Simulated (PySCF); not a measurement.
# Si3H8O: NMR shifts and electronic excitations at several levels of theory

How much do the NMR shifts and electronic excitations of Si3H8O (`[SiH3]O[SiH2][SiH3]`) depend on the level of theory, and what does each level cost?

The runs use PySCF 2.14.0, with density-fitted response routines of our own; the level of theory stands in each step. All values are computed, except where a source is named. Atoms count from 0, in the outputs and in this text.

### Step 1. The molecule as given

12 atoms, charge 0, multiplicity 1; geometry from: GFN2-xTB. The atoms were then displaced at random by about 0.01 Å, so the start is not that level's minimum.

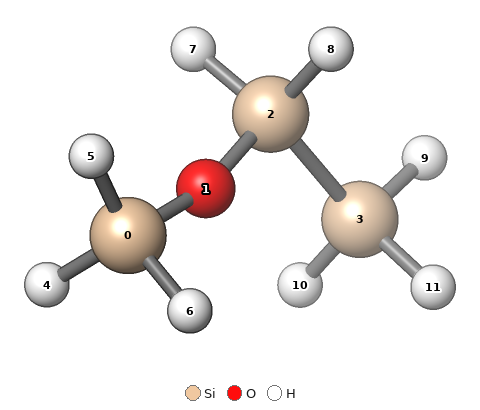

As it starts; silicon light orange, oxygen red, hydrogen white, atoms numbered.

### Step 2. Geometry optimisation at PBE0-D3(BJ)/def2-SVP

The job: settings as JSON, then the geometry in Å.

```
{"job": {"xc": "PBE0", "basis": "def2-SVP", "d3": "d3bj", "grid": 1, "shake": 0.01, "kind": "geom"}, "charge": 0, "multiplicity": 1}
Si     2.406840     0.374040     0.118610
O      0.856100    -0.136000     0.104850
Si    -0.520340    -1.021680     0.106250
Si    -2.198480     0.458190    -0.236340
H      2.663450     0.825470    -1.263490
H      3.259760    -0.689940     0.524050
H      2.414740     1.501570     1.071600
H     -0.299040    -2.036850    -0.929090
H     -0.499060    -1.711990     1.427240
H     -3.518900    -0.258530    -0.217030
H     -2.181870     1.160620    -1.509860
H     -2.343510     1.506820     0.794210
```

The run is started by

```console
$ OMP_NUM_THREADS=1 python probes_run.py task.json out
```

The driver reads the jobs from task.json and runs them one after another.

Log:

```text
step   0  E = -947.77011377  max force = 0.030194
step   1  E = -947.78222655  max force = 0.009439
step   2  E = -947.78265666  max force = 0.003421
step   3  E = -947.78271112  max force = 0.000729
step   4  E = -947.78271894  max force = 0.000470
step   5  E = -947.78272942  max force = 0.000956
step   6  E = -947.78274074  max force = 0.001195
step   7  E = -947.78276250  max force = 0.001256
step   8  E = -947.78280947  max force = 0.001080
step   9  E = -947.78286207  max force = 0.001196
step  10  E = -947.78290659  max force = 0.001027
step  11  E = -947.78296077  max force = 0.000688
step  12  E = -947.78296343  max force = 0.000276
optimisation converged
```

Run time: 74 s. Hardware: 1 thread of Arm Neoverse N1, shared host; peak memory 0.44 GiB.

Relaxation path:

| step | energy from step 0 (eV) | largest force component (eV/Å) |
| --- | --- | --- |
| 0 | 0.0000 | 1.5526 |
| 1 | -0.3296 | 0.4854 |
| 2 | -0.3413 | 0.1759 |
| 3 | -0.3428 | 0.0375 |
| 4 | -0.3430 | 0.0242 |
| 5 | -0.3433 | 0.0492 |
| 6 | -0.3436 | 0.0614 |
| 7 | -0.3442 | 0.0646 |
| 8 | -0.3455 | 0.0555 |
| 9 | -0.3469 | 0.0615 |
| 10 | -0.3481 | 0.0528 |
| 11 | -0.3496 | 0.0354 |
| 12 | -0.3497 | 0.0142 |

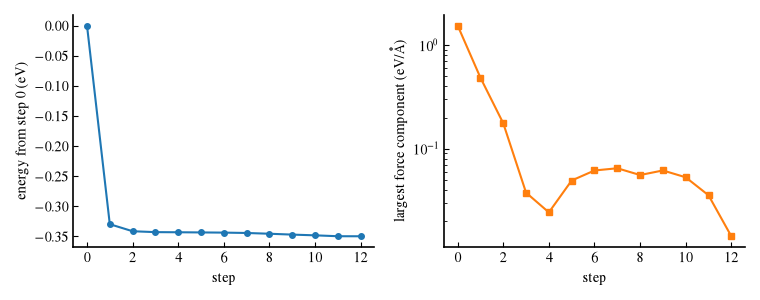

Energy and largest force along the relaxation.

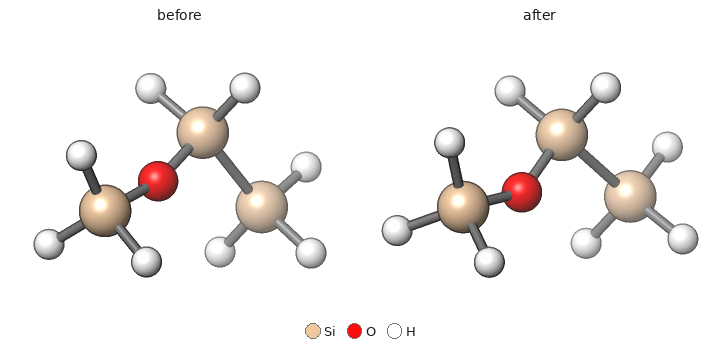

Before and after, at one scale.

Close pairs (by a distance rule), those that changed most:

| bond | before (Å) | after (Å) | change (Å) |
| --- | --- | --- | --- |
| Si2–Si3 | 2.264 | 2.342 | +0.078 |
| Si0–H5 | 1.423 | 1.496 | +0.073 |
| Si3–H10 | 1.454 | 1.495 | +0.041 |
| Si2–H7 | 1.467 | 1.498 | +0.031 |
| O1–Si2 | 1.637 | 1.663 | +0.026 |
| Si0–O1 | 1.633 | 1.657 | +0.024 |
| Si3–H11 | 1.477 | 1.495 | +0.018 |
| Si0–H4 | 1.476 | 1.493 | +0.016 |

The end geometry stands in the next job.

| at the end point | value |
| --- | --- |
| point group (found at 0.08 Å tolerance) | C1 |
| rotational constants (GHz, main isotopes) | 9.632, 1.223, 1.129 |
| dipole moment (D) | 0.46 |

### Step 3. Nuclear shieldings: PBE0/6-31G*

The job: settings as JSON, then the geometry in Å.

```
{"job": {"kind": "nmr", "xc": "PBE0", "basis": "6-31G*", "pop": true}, "charge": 0, "multiplicity": 1}
Si     2.470643     0.404932     0.105056
O      0.827537     0.191854     0.103269
Si    -0.451027    -0.871048     0.105487
Si    -2.407332     0.375309    -0.214068
H      2.950578     0.651380    -1.286829
H      3.155637    -0.807267     0.651053
H      2.801451     1.583733     0.955116
H     -0.288620    -1.885104    -0.985138
H     -0.502893    -1.609510     1.406958
H     -3.594871    -0.535838    -0.229055
H     -2.346688     1.108638    -1.515831
H     -2.574866     1.364671     0.894613
```

Level: GIAO PBE0/6-31G* NMR shielding, non-relativistic, gas phase.

Log:

```text
coarse grid: 10920 points
cycle   1  E = -948.0118030737  dE = -6.895e-02  |g| = 6.962e-01  |ddm| = 2.886e+00
cycle   2  E = -947.7932207783  dE =  2.186e-01  |g| = 1.248e+00  |ddm| = 1.540e+00
cycle   3  E = -948.1038084295  dE = -3.106e-01  |g| = 4.554e-02  |ddm| = 1.119e+00
cycle   4  E = -948.1043498395  dE = -5.414e-04  |g| = 1.483e-02  |ddm| = 8.337e-02
cycle   5  E = -948.1044379741  dE = -8.813e-05  |g| = 1.425e-03  |ddm| = 2.584e-02
cycle   6  E = -948.1044386739  dE = -6.998e-07  |g| = 4.657e-04  |ddm| = 2.643e-03
final grid: 89968 points
cycle   7  E = -948.0482269207  dE = -1.944e-06  |g| = 4.158e-03  |ddm| = 6.771e-03
cycle   8  E = -948.0482212927  dE =  5.628e-06  |g| = 6.828e-03  |ddm| = 7.960e-03
cycle   9  E = -948.0482301426  dE = -8.850e-06  |g| = 1.400e-04  |ddm| = 5.065e-03
cycle  10  E = -948.0482301484  dE = -5.848e-09  |g| = 3.057e-05  |ddm| = 2.073e-04
cycle  11  E = -948.0482301488  dE = -3.224e-10  |g| = 6.420e-06  |ddm| = 4.949e-05
converged SCF energy = -948.0482301488

GIAO shielding tensors (ppm)
atom      isotropic    diamagn.    paramagn.     s11        s22        s33       span
  0 Si     426.017     879.979    -453.962    387.169    392.907    497.975    110.806
  1 O      343.894     395.424     -51.530    280.099    364.745    386.837    106.738
  2 Si     413.659     880.172    -466.513    341.707    399.826    499.445    157.737
  3 Si     489.146     881.672    -392.526    485.791    488.092    493.555      7.763
  4 H       26.701      28.825      -2.123     23.331     25.155     31.618      8.287
  5 H       26.676      28.495      -1.818     23.413     25.243     31.374      7.961
  6 H       26.765      28.811      -2.046     23.419     25.160     31.716      8.296
  7 H       26.269      29.554      -3.285     22.581     25.511     30.714      8.133
  8 H       26.253      29.428      -3.176     22.606     25.424     30.727      8.121
  9 H       28.588      28.573       0.015     25.925     26.013     33.825      7.901
 10 H       28.266      29.705      -1.440     25.287     26.487     33.022      7.735
 11 H       28.253      29.618      -1.365     25.284     26.447     33.029      7.744
```

Wall time 9.1 s (1 thread of Arm Neoverse N1, shared host); peak memory 0.47 GiB.

Shifts follow as δ = σ(reference) − σ, with reference shieldings (ppm) from runs at the same level and on the same kind of geometry: ¹H TMS 31.96, ²⁹Si TMS 418.1, ¹⁷O H2O 324.2. The references are single molecules in the gas phase, so shifts against H2O, NH3, PH3, H3PO4 or CFCl3 are not on the usual liquid scales and can be off by tens of ppm. Atoms listed in one row are averaged.

| atoms | environment | σ (ppm) | δ (ppm) |
| --- | --- | --- | --- |
| H7, H8 | hydrogen on a silicon bonded to O, Si | 26.26 | 5.70 |
| H4, H5, H6 | hydrogen on a silicon bonded to O | 26.71 | 5.25 |
| H9, H10, H11 | hydrogen on a silicon bonded to Si | 28.37 | 3.59 |
| Si2 | silicon bonded to O, Si, 2 H | 413.7 | 4.4 |
| Si0 | silicon bonded to O, 3 H | 426.0 | -7.9 |
| Si3 | silicon bonded to Si, 3 H | 489.1 | -71.1 |
| O1 | oxygen bonded to 2 Si | 343.9 | -19.7 |

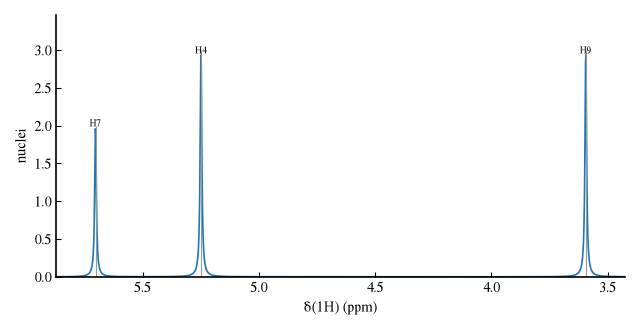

¹H lines at the computed shifts, without couplings. Lines are broadened to a width of 0.01 ppm (Lorentzian).

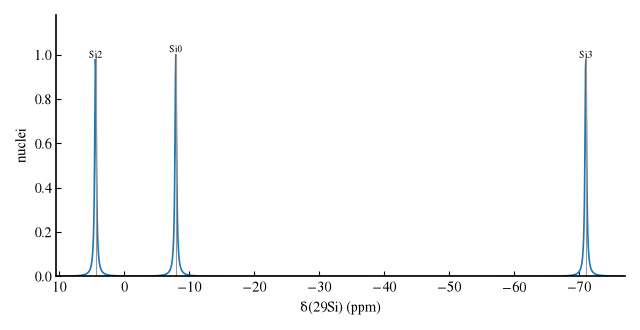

²⁹Si lines at the computed shifts, without couplings. Lines are broadened to a width of 0.30 ppm (Lorentzian).

Charges from the same density, by scheme (e):

| atoms | Mulliken | IAO | Hirshfeld | ESP fit |
| --- | --- | --- | --- | --- |
| Si0 | 0.60 | 0.84 | 0.38 | 0.47 |
| O1 | -0.68 | -0.86 | -0.31 | -0.38 |
| Si2 | 0.56 | 0.71 | 0.30 | 0.40 |
| Si3 | 0.09 | 0.24 | 0.19 | 0.07 |

ESP fit charges:

| atom | value (e) |
| --- | --- |
| Si0 | 0.47 |
| O1 | -0.38 |
| Si2 | 0.40 |
| Si3 | 0.07 |
| H4 | -0.09 |
| H5 | -0.09 |
| H6 | -0.09 |
| H7 | -0.09 |
| H8 | -0.09 |
| H9 | -0.04 |
| H10 | -0.03 |
| H11 | -0.04 |

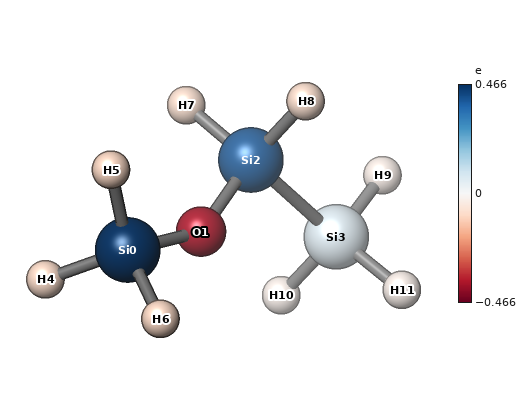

ESP fit charges, as colours on the atoms.

Mayer bond orders: Si0–O1 0.93, O1–Si2 0.91, Si2–Si3 0.92.

### Step 4. NMR shieldings: PBE0/6-311+G(2d,p)

Same as in step 3 but for these lines:

```diff
@@ -1,2 +1,2 @@
-{"job": {"kind": "nmr", "xc": "PBE0", "basis": "6-31G*", "pop": true}, "charge": 0, "multiplicity": 1}
+{"job": {"kind": "nmr", "xc": "PBE0", "basis": "6-311+G(2d,p)", "pop": true}, "charge": 0, "multiplicity": 1}
 Si     2.470643     0.404932     0.105056
```

Level: GIAO PBE0/6-311+G(2d,p) NMR shielding, non-relativistic, gas phase.

Log:

```text
coarse grid: 10920 points
cycle   1  E = -948.0561888836  dE = -9.342e-02  |g| = 7.636e-01  |ddm| = 2.535e+00
cycle   2  E = -947.8007908564  dE =  2.554e-01  |g| = 1.366e+00  |ddm| = 1.092e+00
cycle   3  E = -948.1528169281  dE = -3.520e-01  |g| = 8.930e-02  |ddm| = 8.160e-01
cycle   4  E = -948.1543758515  dE = -1.559e-03  |g| = 2.203e-02  |ddm| = 8.669e-02
cycle   5  E = -948.1544714479  dE = -9.560e-05  |g| = 3.133e-03  |ddm| = 2.191e-02
cycle   6  E = -948.1544742668  dE = -2.819e-06  |g| = 8.503e-04  |ddm| = 3.911e-03
final grid: 89968 points
cycle   7  E = -948.1664870955  dE = -1.403e-05  |g| = 5.880e-03  |ddm| = 1.438e-02
cycle   8  E = -948.1664764812  dE =  1.061e-05  |g| = 9.594e-03  |ddm| = 7.545e-03
cycle   9  E = -948.1664925458  dE = -1.606e-05  |g| = 5.139e-04  |ddm| = 5.065e-03
cycle  10  E = -948.1664925956  dE = -4.979e-08  |g| = 1.070e-04  |ddm| = 4.158e-04
cycle  11  E = -948.1664925986  dE = -2.936e-09  |g| = 1.747e-05  |ddm| = 1.100e-04
cycle  12  E = -948.1664925986  dE = -7.935e-11  |g| = 2.677e-06  |ddm| = 1.803e-05
converged SCF energy = -948.1664925986

GIAO shielding tensors (ppm)
atom      isotropic    diamagn.    paramagn.     s11        s22        s33       span
  0 Si     381.036     875.964    -494.927    335.793    344.375    462.941    127.148
  1 O      332.862     411.655     -78.792    279.380    347.819    371.388     92.008
  2 Si     366.756     877.663    -510.907    289.514    349.539    461.214    171.700
  3 Si     451.832     881.228    -429.396    447.591    451.130    456.774      9.184
  4 H       26.226      28.246      -2.020     23.070     24.650     30.956      7.886
  5 H       26.211      27.942      -1.731     23.190     24.672     30.772      7.582
  6 H       26.275      28.295      -2.020     23.131     24.682     31.012      7.882
  7 H       25.737      29.264      -3.527     22.332     25.039     29.839      7.507
  8 H       25.737      29.221      -3.484     22.339     24.999     29.875      7.536
  9 H       27.921      28.434      -0.513     25.336     25.417     33.010      7.673
 10 H       27.676      29.258      -1.582     24.999     25.797     32.234      7.235
 11 H       27.669      29.206      -1.537     25.009     25.760     32.238      7.229
```

It took 22 s on 1 thread of Arm Neoverse N1, shared host; peak memory 0.87 GiB.

Key values: δ Si2 -22.3, Si0 -36.6, Si3 -107.4, O1 -6.3, H7 5.77, H4 5.27 ppm (means over like atoms).

### Step 5. Shielding tensors: PBE0/def2-SVP

Same as in step 4 but for these lines:

```diff
@@ -1,2 +1,2 @@
-{"job": {"kind": "nmr", "xc": "PBE0", "basis": "6-311+G(2d,p)", "pop": true}, "charge": 0, "multiplicity": 1}
+{"job": {"kind": "nmr", "xc": "PBE0", "basis": "def2-SVP", "pop": true}, "charge": 0, "multiplicity": 1}
 Si     2.470643     0.404932     0.105056
```

Method: GIAO PBE0/def2-SVP NMR shielding, non-relativistic, gas phase.

Log:

```text
coarse grid: 10920 points
cycle   1  E = -947.5605378601  dE = -8.701e-02  |g| = 6.923e-01  |ddm| = 3.063e+00
cycle   2  E = -947.3492429369  dE =  2.113e-01  |g| = 1.233e+00  |ddm| = 1.579e+00
cycle   3  E = -947.6510661952  dE = -3.018e-01  |g| = 5.232e-02  |ddm| = 1.143e+00
cycle   4  E = -947.6517809818  dE = -7.148e-04  |g| = 1.702e-02  |ddm| = 9.713e-02
cycle   5  E = -947.6518923221  dE = -1.113e-04  |g| = 1.914e-03  |ddm| = 2.946e-02
cycle   6  E = -947.6518935789  dE = -1.257e-06  |g| = 5.671e-04  |ddm| = 3.452e-03
final grid: 89968 points
cycle   7  E = -947.7743767445  dE = -2.259e-06  |g| = 5.393e-03  |ddm| = 1.255e-02
cycle   8  E = -947.7743671769  dE =  9.568e-06  |g| = 8.895e-03  |ddm| = 1.056e-02
cycle   9  E = -947.7743821106  dE = -1.493e-05  |g| = 1.857e-04  |ddm| = 6.762e-03
cycle  10  E = -947.7743821224  dE = -1.178e-08  |g| = 2.856e-05  |ddm| = 2.939e-04
cycle  11  E = -947.7743821226  dE = -2.915e-10  |g| = 7.654e-06  |ddm| = 5.477e-05
converged SCF energy = -947.7743821226

GIAO shielding tensors (ppm)
atom      isotropic    diamagn.    paramagn.     s11        s22        s33       span
  0 Si     448.334     879.304    -430.970    411.426    414.753    518.823    107.397
  1 O      347.136     393.009     -45.873    279.630    368.152    393.627    113.997
  2 Si     435.291     880.452    -445.161    366.545    420.828    518.501    151.956
  3 Si     507.653     880.018    -372.365    499.720    505.300    517.939     18.219
  4 H       26.409      28.852      -2.443     23.149     24.861     31.217      8.069
  5 H       26.389      28.541      -2.152     23.301     24.920     30.946      7.644
  6 H       26.453      28.802      -2.348     23.204     24.833     31.323      8.119
  7 H       25.880      29.640      -3.760     22.344     25.171     30.124      7.779
  8 H       25.876      29.514      -3.638     22.373     25.100     30.155      7.782
  9 H       28.055      28.283      -0.229     25.423     25.498     33.243      7.820
 10 H       27.758      29.299      -1.541     24.916     25.897     32.462      7.546
 11 H       27.742      29.214      -1.471     24.913     25.843     32.471      7.558
```

Wall time 10 s (1 thread of Arm Neoverse N1, shared host); peak memory 0.54 GiB.

In short: δ Si2 -28.1, Si0 -41.2, Si3 -100.5, O1 -4.1, H7 5.46, H4 4.92 ppm (means over like atoms).

### Step 6. NMR shieldings: PBE0/def2-TZVP

Same as in step 5 but for these lines:

```diff
@@ -1,2 +1,2 @@
-{"job": {"kind": "nmr", "xc": "PBE0", "basis": "def2-SVP", "pop": true}, "charge": 0, "multiplicity": 1}
+{"job": {"kind": "nmr", "xc": "PBE0", "basis": "def2-TZVP", "pop": true}, "charge": 0, "multiplicity": 1}
 Si     2.470643     0.404932     0.105056
```

Level: GIAO PBE0/def2-TZVP NMR shielding, non-relativistic, gas phase.

Log:

```text
coarse grid: 10920 points
cycle   1  E = -948.0842007212  dE = -8.930e-02  |g| = 7.556e-01  |ddm| = 2.462e+00
cycle   2  E = -947.8332392326  dE =  2.510e-01  |g| = 1.359e+00  |ddm| = 1.097e+00
cycle   3  E = -948.1809506643  dE = -3.477e-01  |g| = 7.669e-02  |ddm| = 8.158e-01
cycle   4  E = -948.1821523755  dE = -1.202e-03  |g| = 2.181e-02  |ddm| = 7.226e-02
cycle   5  E = -948.1822578278  dE = -1.055e-04  |g| = 2.853e-03  |ddm| = 2.167e-02
cycle   6  E = -948.1822602278  dE = -2.400e-06  |g| = 8.380e-04  |ddm| = 3.447e-03
final grid: 89968 points
cycle   7  E = -948.1813927072  dE = -9.106e-06  |g| = 5.318e-03  |ddm| = 1.105e-02
cycle   8  E = -948.1813840274  dE =  8.680e-06  |g| = 8.740e-03  |ddm| = 6.705e-03
cycle   9  E = -948.1813973642  dE = -1.334e-05  |g| = 4.432e-04  |ddm| = 4.336e-03
cycle  10  E = -948.1813974010  dE = -3.678e-08  |g| = 7.044e-05  |ddm| = 3.281e-04
cycle  11  E = -948.1813974024  dE = -1.346e-09  |g| = 1.973e-05  |ddm| = 7.961e-05
cycle  12  E = -948.1813974025  dE = -9.959e-11  |g| = 2.492e-06  |ddm| = 1.819e-05
converged SCF energy = -948.1813974025

GIAO shielding tensors (ppm)
atom      isotropic    diamagn.    paramagn.     s11        s22        s33       span
  0 Si     370.633     878.691    -508.059    325.388    332.984    453.525    128.137
  1 O      329.108     379.587     -50.479    279.783    341.983    365.558     85.775
  2 Si     356.122     877.834    -521.712    277.839    337.731    452.795    174.956
  3 Si     442.736     880.152    -437.416    439.739    441.644    446.826      7.086
  4 H       26.211      28.997      -2.785     23.178     24.552     30.905      7.727
  5 H       26.187      28.690      -2.502     23.271     24.551     30.740      7.469
  6 H       26.249      28.938      -2.689     23.201     24.580     30.966      7.764
  7 H       25.697      29.574      -3.877     22.342     24.937     29.812      7.470
  8 H       25.695      29.490      -3.795     22.362     24.897     29.827      7.465
  9 H       27.862      28.356      -0.494     25.254     25.419     32.914      7.659
 10 H       27.678      29.056      -1.379     25.078     25.800     32.155      7.078
 11 H       27.668      28.990      -1.322     25.076     25.766     32.161      7.086
```

Run time: 25 s. Hardware: 1 thread of Arm Neoverse N1, shared host; peak memory 0.91 GiB.

In short: δ Si2 -24.6, Si0 -39.1, Si3 -111.2, O1 3.5, H7 5.78, H4 5.27 ppm (means over like atoms).

### Step 7. NMR shieldings: PBE0/cc-pVDZ

Same as in step 6 but for these lines:

```diff
@@ -1,2 +1,2 @@
-{"job": {"kind": "nmr", "xc": "PBE0", "basis": "def2-TZVP", "pop": true}, "charge": 0, "multiplicity": 1}
+{"job": {"kind": "nmr", "xc": "PBE0", "basis": "cc-pVDZ", "pop": true}, "charge": 0, "multiplicity": 1}
 Si     2.470643     0.404932     0.105056
```

With the program's defaults for keys left out, this is: GIAO PBE0/cc-pVDZ NMR shielding, non-relativistic, gas phase.

Log:

```text
coarse grid: 10920 points
cycle   1  E = -947.9893350702  dE = -1.359e-02  |g| = 6.993e-01  |ddm| = 5.755e+00
cycle   2  E = -947.7626769150  dE =  2.267e-01  |g| = 1.268e+00  |ddm| = 2.303e+00
cycle   3  E = -948.0812092964  dE = -3.185e-01  |g| = 5.342e-02  |ddm| = 1.463e+00
cycle   4  E = -948.0819697903  dE = -7.605e-04  |g| = 1.756e-02  |ddm| = 1.631e-01
cycle   5  E = -948.0820938902  dE = -1.241e-04  |g| = 2.026e-03  |ddm| = 6.260e-02
cycle   6  E = -948.0820953569  dE = -1.467e-06  |g| = 5.705e-04  |ddm| = 7.392e-03
final grid: 89968 points
cycle   7  E = -948.0967721760  dE = -5.511e-07  |g| = 4.316e-03  |ddm| = 1.335e-02
cycle   8  E = -948.0967660785  dE =  6.098e-06  |g| = 7.118e-03  |ddm| = 1.333e-02
cycle   9  E = -948.0967755595  dE = -9.481e-06  |g| = 2.322e-04  |ddm| = 8.261e-03
cycle  10  E = -948.0967755772  dE = -1.767e-08  |g| = 2.117e-05  |ddm| = 6.532e-04
cycle  11  E = -948.0967755773  dE = -1.687e-10  |g| = 5.212e-06  |ddm| = 8.534e-05
converged SCF energy = -948.0967755773

GIAO shielding tensors (ppm)
atom      isotropic    diamagn.    paramagn.     s11        s22        s33       span
  0 Si     448.633     880.693    -432.059    409.688    416.165    520.048    110.360
  1 O      351.547     386.006     -34.459    284.786    372.150    397.705    112.918
  2 Si     435.352     881.885    -446.534    366.100    422.411    517.544    151.443
  3 Si     507.161     881.789    -374.628    499.886    506.411    515.186     15.300
  4 H       26.285      28.855      -2.570     22.820     24.713     31.323      8.503
  5 H       26.303      28.594      -2.291     22.980     24.829     31.100      8.120
  6 H       26.307      28.824      -2.517     22.837     24.679     31.404      8.567
  7 H       25.819      29.578      -3.759     22.131     25.090     30.236      8.105
  8 H       25.807      29.463      -3.657     22.155     25.007     30.259      8.104
  9 H       28.023      28.256      -0.234     25.327     25.339     33.402      8.076
 10 H       27.706      29.190      -1.484     24.792     25.661     32.665      7.873
 11 H       27.692      29.109      -1.417     24.795     25.607     32.675      7.880
```

Run time: 11 s. Hardware: 1 thread of Arm Neoverse N1, shared host; peak memory 0.59 GiB.

In short: δ Si2 -16.7, Si0 -30.0, Si3 -88.6, O1 -8.2, H7 5.48, H4 4.99 ppm (means over like atoms).

### Step 8. Shielding tensors: PBE0/cc-pVTZ

Same as in step 7 but for these lines:

```diff
@@ -1,2 +1,2 @@
-{"job": {"kind": "nmr", "xc": "PBE0", "basis": "cc-pVDZ", "pop": true}, "charge": 0, "multiplicity": 1}
+{"job": {"kind": "nmr", "xc": "PBE0", "basis": "cc-pVTZ", "pop": true}, "charge": 0, "multiplicity": 1}
 Si     2.470643     0.404932     0.105056
```

Method: GIAO PBE0/cc-pVTZ NMR shielding, non-relativistic, gas phase.

Log:

```text
coarse grid: 10920 points
cycle   1  E = -948.0715757903  dE = -7.368e-02  |g| = 7.588e-01  |ddm| = 5.899e+00
cycle   2  E = -947.8193692484  dE =  2.522e-01  |g| = 1.365e+00  |ddm| = 2.110e+00
cycle   3  E = -948.1689514899  dE = -3.496e-01  |g| = 7.594e-02  |ddm| = 1.395e+00
cycle   4  E = -948.1701909115  dE = -1.239e-03  |g| = 2.127e-02  |ddm| = 1.354e-01
cycle   5  E = -948.1703104566  dE = -1.195e-04  |g| = 3.001e-03  |ddm| = 4.547e-02
cycle   6  E = -948.1703133423  dE = -2.886e-06  |g| = 8.759e-04  |ddm| = 7.659e-03
final grid: 89968 points
cycle   7  E = -948.1810622984  dE = -1.363e-05  |g| = 5.467e-03  |ddm| = 4.529e-02
cycle   8  E = -948.1810530634  dE =  9.235e-06  |g| = 9.063e-03  |ddm| = 1.480e-02
cycle   9  E = -948.1810672128  dE = -1.415e-05  |g| = 3.662e-04  |ddm| = 9.401e-03
cycle  10  E = -948.1810672426  dE = -2.975e-08  |g| = 7.506e-05  |ddm| = 6.331e-04
cycle  11  E = -948.1810672443  dE = -1.673e-09  |g| = 1.730e-05  |ddm| = 1.768e-04
cycle  12  E = -948.1810672444  dE = -8.458e-11  |g| = 2.366e-06  |ddm| = 3.077e-05
converged SCF energy = -948.1810672444

GIAO shielding tensors (ppm)
atom      isotropic    diamagn.    paramagn.     s11        s22        s33       span
  0 Si     390.883     884.758    -493.875    344.812    352.645    475.191    130.379
  1 O      338.760     374.745     -35.985    280.568    355.840    379.871     99.302
  2 Si     380.756     886.671    -505.916    305.394    359.471    477.401    172.007
  3 Si     467.050     886.218    -419.169    465.322    466.588    469.238      3.916
  4 H       26.222      29.128      -2.906     23.067     24.575     31.025      7.958
  5 H       26.206      28.745      -2.539     23.161     24.590     30.867      7.705
  6 H       26.263      29.043      -2.780     23.087     24.614     31.087      8.000
  7 H       25.706      29.846      -4.140     22.263     24.940     29.917      7.654
  8 H       25.706      29.746      -4.041     22.286     24.895     29.937      7.651
  9 H       27.907      28.207      -0.300     25.255     25.407     33.057      7.802
 10 H       27.693      29.116      -1.423     25.013     25.785     32.281      7.268
 11 H       27.683      29.034      -1.351     25.016     25.752     32.282      7.266
```

Run time: 38 s. Hardware: 1 thread of Arm Neoverse N1, shared host; peak memory 0.92 GiB.

In short: δ Si2 -20.8, Si0 -30.9, Si3 -107.1, O1 -3.9, H7 5.58, H4 5.06 ppm (means over like atoms).

[end of part 1 of 2]
